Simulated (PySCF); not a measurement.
# C₂H₇AlO: core binding energies at several levels of theory

How much do the core binding energies of C₂H₇AlO (`CC[O][AlH2]`) depend on the level of theory, and what does each level cost?

Programs: PySCF 2.14.0, with density-fitted response routines of our own. Each step states its level of theory. These are calculated values for one molecule in the gas phase, unless marked as measured. Atoms count from 0, in the outputs and in this text.

### Step 1. The molecule as given

11 atoms, charge 0, multiplicity 1; geometry from: GFN2-xTB. The atoms were then displaced at random by about 0.01 Å, so the start is not that level's minimum.

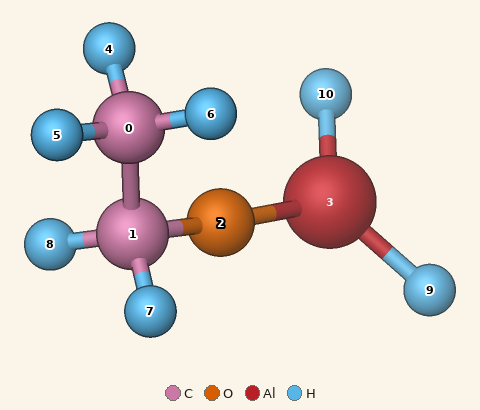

The starting geometry (carbon pink, oxygen orange, aluminium red, hydrogen blue), atoms numbered.

### Step 2. Geometry optimisation at PBE0-D3(BJ)/def2-SVP

Job settings and geometry (Å):

```
{"job": {"xc": "PBE0", "basis": "def2-SVP", "d3": "d3bj", "grid": 1, "shake": 0.01, "kind": "geom"}, "charge": 0, "multiplicity": 1}
C     -1.544320     0.217600     0.151090
C     -0.555060    -0.545340    -0.675570
O      0.741490    -0.213820    -0.309420
Al     2.288690     0.246150     0.198130
H     -1.420870     1.303660    -0.013840
H     -2.577730    -0.021520    -0.156390
H     -1.425750     0.019640     1.204450
H     -0.682080    -1.610330    -0.526880
H     -0.679220    -0.313180    -1.719890
H      3.225980    -0.823230     0.731850
H      2.666990     1.714550     0.140730
```

Command:

```
$ OMP_NUM_THREADS=1 python probes_run.py task.json out
```

One launch serves the whole session: the jobs run in the order shown.

The program printed:

```text
step   0  E = -397.61214995  max force = 0.026610
step   1  E = -397.61657322  max force = 0.005141
step   2  E = -397.61683500  max force = 0.001449
step   3  E = -397.61685073  max force = 0.000461
step   4  E = -397.61685645  max force = 0.000320
optimisation converged
```

Wall time 19 s (1 thread of Arm Neoverse N1, shared host); peak memory 0.39 GiB.

Along the way:

```
step  energy from step 0 (eV)  largest force component (eV/Å)
   0                   0.0000                          1.3683
   1                  -0.1204                          0.2644
   2                  -0.1275                          0.0745
   3                  -0.1279                          0.0237
   4                  -0.1281                          0.0165
```

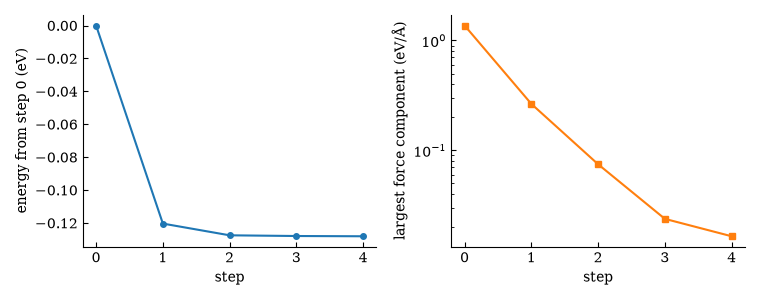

Energy and largest force along the relaxation.

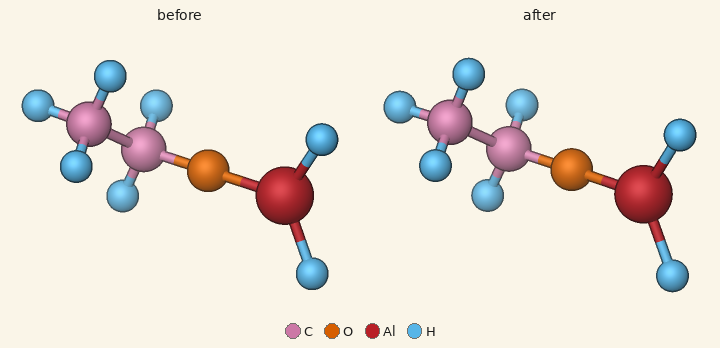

Before and after, at one scale.

Distances of close pairs at the start and the end, largest changes first:

```
   bond  before (Å)  after (Å)  change (Å)
Al3–H10       1.517      1.585      +0.068
 Al3–H9       1.519      1.585      +0.066
  C1–H8       1.077      1.107      +0.030
  C1–H7       1.083      1.107      +0.024
  C0–H6       1.078      1.101      +0.023
  C0–C1       1.498      1.516      +0.018
 O2–Al3       1.692      1.675      -0.017
  C1–O2       1.387      1.381      -0.007
```

The end geometry stands in the next job.

```
                         at the end point                 value
  point group (found at 0.08 Å tolerance)                    C1
rotational constants (GHz, main isotopes)  19.730, 2.668, 2.485
                        dipole moment (D)                  1.08
```

### Step 3. Core-electron binding energies: SCAN, X2C

Job settings and geometry (Å):

```
{"job": {"kind": "xps"}, "charge": 0, "multiplicity": 1}
C     -1.584919     0.205505     0.042633
C     -0.509530    -0.520932    -0.741690
O      0.760106    -0.158751    -0.337385
Al     2.234118     0.350874     0.274191
H     -1.503198     1.294120    -0.099273
H     -2.588150    -0.111525    -0.281725
H     -1.489133    -0.008142     1.118686
H     -0.643952    -1.614179    -0.629035
H     -0.630456    -0.302893    -1.819821
H      3.223258    -0.741494     0.858092
H      2.589136     1.895280     0.230533
```

Level: delta-SCF UKS SCAN, pcX-2 on the ionised atom, pcseg-1 elsewhere, spin-free X2C.

The program printed:

```text
ground state, core basis on atom 0 (C), 126 functions
  cycle   1  E = -398.35328304  |g| = 7.50e-01
  cycle   2  E = -397.71363711  |g| = 1.83e+00
  cycle   3  E = -398.46179118  |g| = 1.98e-01
  cycle   4  E = -398.46961618  |g| = 9.47e-02
  cycle   5  E = -398.47167477  |g| = 1.51e-02
  cycle   6  E = -398.47173733  |g| = 4.61e-03
  cycle   7  E = -398.47174166  |g| = 1.58e-03
  cycle   8  E = -398.47174202  |g| = 1.31e-04
  E(ground) = -398.50947766 Eh
hole in C 1s of atom 0
  cycle   1  E = -387.23551429  |g| = 1.50e+00
  cycle   2  E = -386.67572814  |g| = 1.75e+00
  cycle   3  E = -387.74606430  |g| = 3.42e-01
  cycle   4  E = -387.76773753  |g| = 2.46e-01
  cycle   5  E = -387.79002416  |g| = 4.45e-02
  cycle   6  E = -387.79069726  |g| = 6.96e-03
  cycle   7  E = -387.79071350  |g| = 5.55e-03
  cycle   8  E = -387.79072947  |g| = 1.22e-03
  cycle   9  E = -387.79073092  |g| = 5.40e-04
  cycle  10  E = -387.79073137  |g| = 6.88e-05
  E(ion) = -387.82782329 Eh   <S^2> = 0.7676   hole on atom = 1.000   binding energy = 290.663 eV
ground state, core basis on atom 1 (C), 126 functions
  cycle   1  E = -398.47374024  |g| = 5.82e-02
  cycle   2  E = -398.47369264  |g| = 2.34e-02
  cycle   3  E = -398.47369383  |g| = 2.41e-02
  cycle   4  E = -398.47381834  |g| = 6.20e-03
  cycle   5  E = -398.47382572  |g| = 4.10e-04
  E(ground) = -398.51074358 Eh
hole in C 1s of atom 1
  cycle   1  E = -387.17825641  |g| = 1.50e+00
  cycle   2  E = -384.28623088  |g| = 2.51e+00
  cycle   3  E = -387.23199882  |g| = 1.03e+00
  cycle   4  E = -387.64351814  |g| = 4.89e-01
  cycle   5  E = -387.72743182  |g| = 1.17e-01
  cycle   6  E = -387.73216077  |g| = 1.85e-02
  cycle   7  E = -387.73232601  |g| = 8.28e-03
  cycle   8  E = -387.73236587  |g| = 3.31e-03
  cycle   9  E = -387.73237318  |g| = 1.31e-03
  cycle  10  E = -387.73237443  |g| = 3.24e-04
  E(ion) = -387.76931241 Eh   <S^2> = 0.7707   hole on atom = 1.000   binding energy = 292.289 eV
ground state, core basis on atom 2 (O), 126 functions
  cycle   1  E = -398.50424357  |g| = 1.05e-01
  cycle   2  E = -398.50248607  |g| = 1.14e-01
  cycle   3  E = -398.50419124  |g| = 5.82e-02
  cycle   4  E = -398.50477595  |g| = 3.97e-03
  cycle   5  E = -398.50477817  |g| = 9.19e-04
  cycle   6  E = -398.50477949  |g| = 1.06e-04
  E(ground) = -398.53990618 Eh
hole in O 1s of atom 2
  cycle   1  E = -377.92327815  |g| = 2.23e+00
  cycle   2  E = -377.47614674  |g| = 2.21e+00
  cycle   3  E = -378.70936840  |g| = 3.83e-01
  cycle   4  E = -378.74766054  |g| = 1.07e-01
  cycle   5  E = -378.75260842  |g| = 4.08e-02
  cycle   6  E = -378.75341047  |g| = 6.08e-03
  cycle   7  E = -378.75342962  |g| = 1.52e-03
  cycle   8  E = -378.75343090  |g| = 4.62e-04
  E(ion) = -378.79025889 Eh   <S^2> = 0.7620   hole on atom = 1.000   binding energy = 537.415 eV
ground state, core basis on atom 3 (Al), 137 functions
  cycle   1  E = -398.54439365  |g| = 2.54e-01
  cycle   2  E = -398.54151391  |g| = 1.53e-01
  cycle   3  E = -398.54068817  |g| = 1.60e-01
  cycle   4  E = -398.54561674  |g| = 1.50e-02
  cycle   5  E = -398.54564896  |g| = 8.73e-04
  cycle   6  E = -398.54564805  |g| = 4.35e-04
  E(ground) = -398.54708359 Eh
hole in Al 1s of atom 3
  cycle   1  E = -339.95910428  |g| = 3.97e+00
  cycle   2  E = -339.49183340  |g| = 2.16e+00
  cycle   3  E = -340.44058576  |g| = 9.01e-01
  cycle   4  E = -340.89500456  |g| = 3.43e-01
  cycle   5  E = -340.93225944  |g| = 1.86e-01
  cycle   6  E = -340.94336075  |g| = 9.72e-02
  cycle   7  E = -340.94728398  |g| = 1.22e-02
  cycle   8  E = -340.94736304  |g| = 2.93e-03
  cycle   9  E = -340.94736850  |g| = 7.66e-04
  cycle  10  E = -340.94736901  |g| = 3.90e-04
  E(ion) = -340.95137232 Eh   <S^2> = 0.7523   hole on atom = 1.000   binding energy = 1567.259 eV
hole in Al 2p of atom 3
  cycle   1  E = -395.29543510  |g| = 1.06e+00
  cycle   2  E = -394.90884067  |g| = 1.12e+00
  cycle   3  E = -395.42408995  |g| = 4.85e-01
  cycle   4  E = -395.54841712  |g| = 1.70e-01
  cycle   5  E = -395.55776586  |g| = 8.21e-02
  cycle   6  E = -395.56008092  |g| = 3.76e-02
  cycle   7  E = -395.56075070  |g| = 4.52e-03
  cycle   8  E = -395.56076427  |g| = 1.39e-03
  cycle   9  E = -395.56076395  |g| = 4.06e-04
  E(ion) = -395.56892844 Eh   <S^2> = 0.7559   hole on atom = 1.003   binding energy = 81.040 eV
  2p3/2 = 80.594 eV   2p1/2 = 81.149 eV
```

It took 30 s on 1 thread of Arm Neoverse N1, shared host; peak memory 0.45 GiB.

Binding energies by hole, beside the orbital energy of the ground state; the difference holds orbital relaxation and, for a density functional, its self-interaction error:

```
       hole  stands for                 environment  ΔSCF (eV; 2p as the shell's mean)  −ε (eV)   ⟨S²⟩
  C1s on C0          C0               methyl carbon                             290.66    273.4  0.768
  C1s on C1          C1         sp3 CH2 bonded to O                             292.29    275.0  0.771
  O1s on O2          O2      oxygen bonded to C, Al                             537.42    516.0  0.762
Al1s on Al3         Al3  aluminium bonded to O, 2 H                            1567.26   1518.1  0.752
Al2p on Al3         Al3  aluminium bonded to O, 2 H                              80.78     70.7  0.756
```

With the spin-orbit splitting: Al3 2p3/2 80.59, 2p1/2 81.15 eV. The table gives each 2p level as the mean over the whole 2p shell (two parts 2p3/2, one part 2p1/2), which differs a little from the single hole in the log.

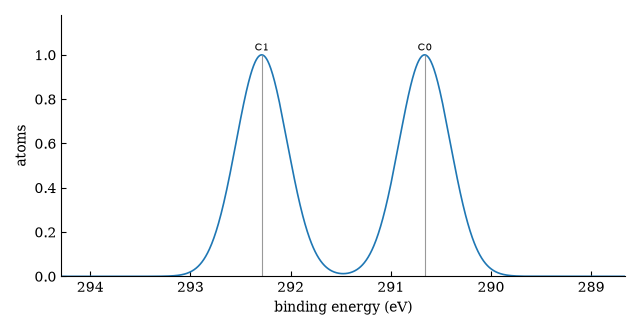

The C1s photoelectron lines, weighted by the number of atoms. Lines are broadened to a width of 0.60 eV (Gaussian).

### Step 4. X-ray photoelectron lines: B3LYP, X2C

Same as in step 3 but for these lines:

```diff
@@ -1,2 +1,2 @@
-{"job": {"kind": "xps"}, "charge": 0, "multiplicity": 1}
+{"job": {"kind": "xps", "xc": "B3LYP"}, "charge": 0, "multiplicity": 1}
 C     -1.584919     0.205505     0.042633
```

With the program's defaults for keys left out, this is: delta-SCF UKS B3LYP, pcX-2 on the ionised atom, pcseg-1 elsewhere, spin-free X2C.

The program printed:

```text
ground state, core basis on atom 0 (C), 126 functions
  cycle   1  E = -398.47787917  |g| = 7.53e-01
  cycle   2  E = -398.04727574  |g| = 1.61e+00
  cycle   3  E = -398.58809704  |g| = 1.42e-01
  cycle   4  E = -398.59184588  |g| = 6.95e-02
  cycle   5  E = -398.59294996  |g| = 7.54e-03
  cycle   6  E = -398.59296449  |g| = 2.03e-03
  cycle   7  E = -398.59296488  |g| = 6.03e-04
  cycle   8  E = -398.59296513  |g| = 8.24e-05
  E(ground) = -398.59248564 Eh
hole in C 1s of atom 0
  cycle   1  E = -387.35980557  |g| = 1.51e+00
  cycle   2  E = -386.93941394  |g| = 1.67e+00
  cycle   3  E = -387.87869792  |g| = 2.71e-01
  cycle   4  E = -387.89740722  |g| = 1.64e-01
  cycle   5  E = -387.90714818  |g| = 2.40e-02
  cycle   6  E = -387.90738255  |g| = 2.63e-03
  cycle   7  E = -387.90738916  |g| = 1.18e-03
  cycle   8  E = -387.90738981  |g| = 7.10e-04
  cycle   9  E = -387.90739038  |g| = 1.79e-04
  E(ion) = -387.90702305 Eh   <S^2> = 0.7598   hole on atom = 1.000   binding energy = 290.766 eV
ground state, core basis on atom 1 (C), 126 functions
  cycle   1  E = -398.59404953  |g| = 4.32e-02
  cycle   2  E = -398.59402764  |g| = 1.94e-02
  cycle   3  E = -398.59406346  |g| = 1.45e-02
  cycle   4  E = -398.59410821  |g| = 2.07e-03
  cycle   5  E = -398.59410767  |g| = 2.66e-04
  E(ground) = -398.59376402 Eh
hole in C 1s of atom 1
  cycle   1  E = -387.30226939  |g| = 1.51e+00
  cycle   2  E = -385.80891350  |g| = 2.17e+00
  cycle   3  E = -387.72357543  |g| = 5.25e-01
  cycle   4  E = -387.81007783  |g| = 3.38e-01
  cycle   5  E = -387.84869650  |g| = 6.82e-02
  cycle   6  E = -387.85050116  |g| = 9.40e-03
  cycle   7  E = -387.85055621  |g| = 3.42e-03
  cycle   8  E = -387.85056479  |g| = 1.85e-03
  cycle   9  E = -387.85056712  |g| = 5.08e-04
  cycle  10  E = -387.85056748  |g| = 8.58e-05
  E(ion) = -387.85023274 Eh   <S^2> = 0.7606   hole on atom = 1.000   binding energy = 292.346 eV
ground state, core basis on atom 2 (O), 126 functions
  cycle   1  E = -398.62386485  |g| = 7.06e-02
  cycle   2  E = -398.62349531  |g| = 5.80e-02
  cycle   3  E = -398.62383783  |g| = 3.71e-02
  cycle   4  E = -398.62406383  |g| = 3.71e-03
  cycle   5  E = -398.62406644  |g| = 5.33e-04
  cycle   6  E = -398.62406654  |g| = 3.27e-05
  E(ground) = -398.62398374 Eh
hole in O 1s of atom 2
  cycle   1  E = -378.05703942  |g| = 2.24e+00
  cycle   2  E = -377.72192986  |g| = 2.17e+00
  cycle   3  E = -378.85810789  |g| = 2.97e-01
  cycle   4  E = -378.88131821  |g| = 7.09e-02
  cycle   5  E = -378.88335470  |g| = 2.42e-02
  cycle   6  E = -378.88362927  |g| = 2.60e-03
  cycle   7  E = -378.88363146  |g| = 5.62e-04
  cycle   8  E = -378.88363161  |g| = 1.85e-04
  E(ion) = -378.88370038 Eh   <S^2> = 0.7568   hole on atom = 1.000   binding energy = 537.160 eV
ground state, core basis on atom 3 (Al), 137 functions
  cycle   1  E = -398.63967476  |g| = 1.45e-01
  cycle   2  E = -398.63907144  |g| = 8.25e-02
  cycle   3  E = -398.63918557  |g| = 7.33e-02
  cycle   4  E = -398.64017931  |g| = 9.17e-03
  cycle   5  E = -398.64019001  |g| = 5.26e-04
  cycle   6  E = -398.64019073  |g| = 1.59e-04
  E(ground) = -398.64014840 Eh
hole in Al 1s of atom 3
  cycle   1  E = -340.08085580  |g| = 4.02e+00
  cycle   2  E = -340.13417976  |g| = 2.03e+00
  cycle   3  E = -340.75514801  |g| = 7.97e-01
  cycle   4  E = -340.99808960  |g| = 4.62e-01
  cycle   5  E = -341.07593863  |g| = 1.38e-01
  cycle   6  E = -341.08355928  |g| = 3.66e-02
  cycle   7  E = -341.08413166  |g| = 5.79e-03
  cycle   8  E = -341.08415298  |g| = 8.10e-04
  cycle   9  E = -341.08415356  |g| = 3.52e-04
  E(ion) = -341.08405823 Eh   <S^2> = 0.7520   hole on atom = 1.000   binding energy = 1566.181 eV
hole in Al 2p of atom 3
  cycle   1  E = -395.39796321  |g| = 1.07e+00
  cycle   2  E = -395.37928481  |g| = 8.85e-01
  cycle   3  E = -395.59168831  |g| = 3.86e-01
  cycle   4  E = -395.65728841  |g| = 1.01e-01
  cycle   5  E = -395.66049809  |g| = 4.09e-02
  cycle   6  E = -395.66129002  |g| = 1.00e-02
  cycle   7  E = -395.66134113  |g| = 1.40e-03
  cycle   8  E = -395.66134220  |g| = 4.30e-04
  E(ion) = -395.66124510 Eh   <S^2> = 0.7543   hole on atom = 1.003   binding energy = 81.060 eV
  2p3/2 = 80.771 eV   2p1/2 = 81.227 eV
```

Wall time 33 s (1 thread of Arm Neoverse N1, shared host); peak memory 0.49 GiB.

Binding energies by hole, beside the orbital energy of the ground state; the difference holds orbital relaxation and, for a density functional, its self-interaction error:

```
       hole  stands for                 environment  ΔSCF (eV; 2p as the shell's mean)  −ε (eV)   ⟨S²⟩
  C1s on C0          C0               methyl carbon                             290.77    276.8  0.760
  C1s on C1          C1         sp3 CH2 bonded to O                             292.35    278.4  0.761
  O1s on O2          O2      oxygen bonded to C, Al                             537.16    520.3  0.757
Al1s on Al3         Al3  aluminium bonded to O, 2 H                            1566.18   1527.3  0.752
Al2p on Al3         Al3  aluminium bonded to O, 2 H                              80.92     72.8  0.754
```

With the spin-orbit splitting: Al3 2p3/2 80.77, 2p1/2 81.23 eV. The table gives each 2p level as the mean over the whole 2p shell (two parts 2p3/2, one part 2p1/2), which differs a little from the single hole in the log.

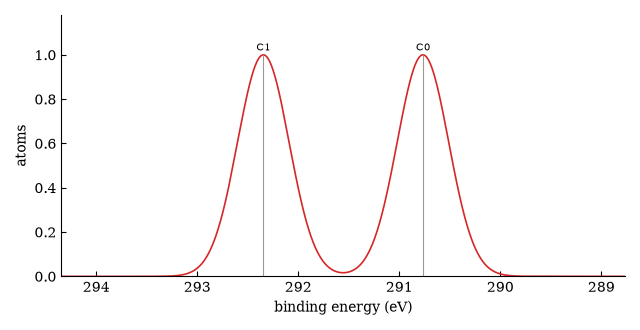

The C1s photoelectron lines, weighted by the number of atoms. Lines are broadened to a width of 0.60 eV (Gaussian).

### Step 5. X-ray photoelectron lines: PBE0, X2C

Same as in step 4 but for these lines:

```diff
@@ -1,2 +1,2 @@
-{"job": {"kind": "xps", "xc": "B3LYP"}, "charge": 0, "multiplicity": 1}
+{"job": {"kind": "xps", "xc": "PBE0"}, "charge": 0, "multiplicity": 1}
 C     -1.584919     0.205505     0.042633
```

Method: delta-SCF UKS PBE0, pcX-2 on the ionised atom, pcseg-1 elsewhere, spin-free X2C.

The program printed:

```text
ground state, core basis on atom 0 (C), 126 functions
  cycle   1  E = -398.16322584  |g| = 6.85e-01
  cycle   2  E = -397.91614901  |g| = 1.29e+00
  cycle   3  E = -398.25586883  |g| = 1.07e-01
  cycle   4  E = -398.25796607  |g| = 4.78e-02
  cycle   5  E = -398.25849475  |g| = 4.51e-03
  cycle   6  E = -398.25849883  |g| = 1.10e-03
  cycle   7  E = -398.25849946  |g| = 3.92e-04
  E(ground) = -398.25806811 Eh
hole in C 1s of atom 0
  cycle   1  E = -387.04805013  |g| = 1.51e+00
  cycle   2  E = -386.75890901  |g| = 1.54e+00
  cycle   3  E = -387.56930242  |g| = 2.54e-01
  cycle   4  E = -387.58804036  |g| = 1.34e-01
  cycle   5  E = -387.59454532  |g| = 2.08e-02
  cycle   6  E = -387.59472739  |g| = 2.62e-03
  cycle   7  E = -387.59473560  |g| = 1.04e-03
  cycle   8  E = -387.59473794  |g| = 3.00e-04
  E(ion) = -387.59442422 Eh   <S^2> = 0.7627   hole on atom = 1.000   binding energy = 290.173 eV
ground state, core basis on atom 1 (C), 126 functions
  cycle   1  E = -398.26006538  |g| = 5.89e-02
  cycle   2  E = -398.26006018  |g| = 1.65e-02
  cycle   3  E = -398.26007292  |g| = 1.48e-02
  cycle   4  E = -398.26011938  |g| = 1.06e-03
  cycle   5  E = -398.26011980  |g| = 2.26e-04
  E(ground) = -398.25980157 Eh
hole in C 1s of atom 1
  cycle   1  E = -386.99103348  |g| = 1.51e+00
  cycle   2  E = -386.33348232  |g| = 1.81e+00
  cycle   3  E = -387.50273924  |g| = 2.83e-01
  cycle   4  E = -387.53648599  |g| = 5.20e-02
  cycle   5  E = -387.53738338  |g| = 3.00e-02
  cycle   6  E = -387.53772160  |g| = 6.36e-03
  cycle   7  E = -387.53774637  |g| = 2.09e-03
  cycle   8  E = -387.53775126  |g| = 1.15e-03
  cycle   9  E = -387.53775178  |g| = 2.84e-04
  E(ion) = -387.53745530 Eh   <S^2> = 0.7639   hole on atom = 1.000   binding energy = 291.770 eV
ground state, core basis on atom 2 (O), 126 functions
  cycle   1  E = -398.28988475  |g| = 9.30e-02
  cycle   2  E = -398.28964974  |g| = 5.07e-02
  cycle   3  E = -398.28972519  |g| = 4.69e-02
  cycle   4  E = -398.29008882  |g| = 4.12e-03
  cycle   5  E = -398.29009287  |g| = 4.35e-04
  E(ground) = -398.29002962 Eh
hole in O 1s of atom 2
  cycle   1  E = -377.73826561  |g| = 2.24e+00
  cycle   2  E = -377.52490624  |g| = 2.06e+00
  cycle   3  E = -378.54588790  |g| = 2.75e-01
  cycle   4  E = -378.56626950  |g| = 6.08e-02
  cycle   5  E = -378.56774780  |g| = 1.99e-02
  cycle   6  E = -378.56793337  |g| = 2.34e-03
  cycle   7  E = -378.56793714  |g| = 6.28e-04
  cycle   8  E = -378.56793683  |g| = 1.72e-04
  E(ion) = -378.56804688 Eh   <S^2> = 0.7580   hole on atom = 1.000   binding energy = 536.662 eV
ground state, core basis on atom 3 (Al), 137 functions
  cycle   1  E = -398.30499915  |g| = 1.85e-01
  cycle   2  E = -398.30425514  |g| = 8.73e-02
  cycle   3  E = -398.30413407  |g| = 8.85e-02
  cycle   4  E = -398.30559535  |g| = 5.97e-03
  cycle   5  E = -398.30560026  |g| = 4.24e-04
  E(ground) = -398.30555529 Eh
hole in Al 1s of atom 3
  cycle   1  E = -339.77522559  |g| = 4.01e+00
  cycle   2  E = -340.09882291  |g| = 1.84e+00
  cycle   3  E = -340.55170029  |g| = 6.86e-01
  cycle   4  E = -340.71208897  |g| = 4.09e-01
  cycle   5  E = -340.77588530  |g| = 9.45e-02
  cycle   6  E = -340.77956454  |g| = 2.37e-02
  cycle   7  E = -340.77981790  |g| = 3.83e-03
  cycle   8  E = -340.77982759  |g| = 5.62e-04
  cycle   9  E = -340.77982804  |g| = 2.67e-04
  E(ion) = -340.77975429 Eh   <S^2> = 0.7521   hole on atom = 1.000   binding energy = 1565.357 eV
hole in Al 2p of atom 3
  cycle   1  E = -395.07419466  |g| = 1.07e+00
  cycle   2  E = -395.13923881  |g| = 7.77e-01
  cycle   3  E = -395.29133642  |g| = 3.18e-01
  cycle   4  E = -395.33461741  |g| = 8.45e-02
  cycle   5  E = -395.33694006  |g| = 3.07e-02
  cycle   6  E = -395.33739399  |g| = 6.42e-03
  cycle   7  E = -395.33741638  |g| = 1.09e-03
  cycle   8  E = -395.33741802  |g| = 4.66e-04
  E(ion) = -395.33733768 Eh   <S^2> = 0.7558   hole on atom = 1.003   binding energy = 80.769 eV
  2p3/2 = 80.480 eV   2p1/2 = 80.935 eV
```

Run time: 30 s. Hardware: 1 thread of Arm Neoverse N1, shared host; peak memory 0.49 GiB.

Binding energies by hole, beside the orbital energy of the ground state; the difference holds orbital relaxation and, for a density functional, its self-interaction error:

```
       hole  stands for                 environment  ΔSCF (eV; 2p as the shell's mean)  −ε (eV)   ⟨S²⟩
  C1s on C0          C0               methyl carbon                             290.17    278.1  0.763
  C1s on C1          C1         sp3 CH2 bonded to O                             291.77    279.7  0.764
  O1s on O2          O2      oxygen bonded to C, Al                             536.66    522.4  0.758
Al1s on Al3         Al3  aluminium bonded to O, 2 H                            1565.36   1530.8  0.752
Al2p on Al3         Al3  aluminium bonded to O, 2 H                              80.63     73.5  0.756
```

With the spin-orbit splitting: Al3 2p3/2 80.48, 2p1/2 80.93 eV. The table gives each 2p level as the mean over the whole 2p shell (two parts 2p3/2, one part 2p1/2), which differs a little from the single hole in the log.

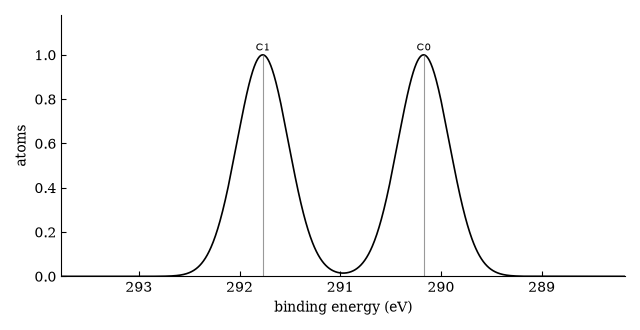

The C1s photoelectron lines, weighted by the number of atoms. Lines are broadened to a width of 0.60 eV (Gaussian).

[end of part 1 of 3]
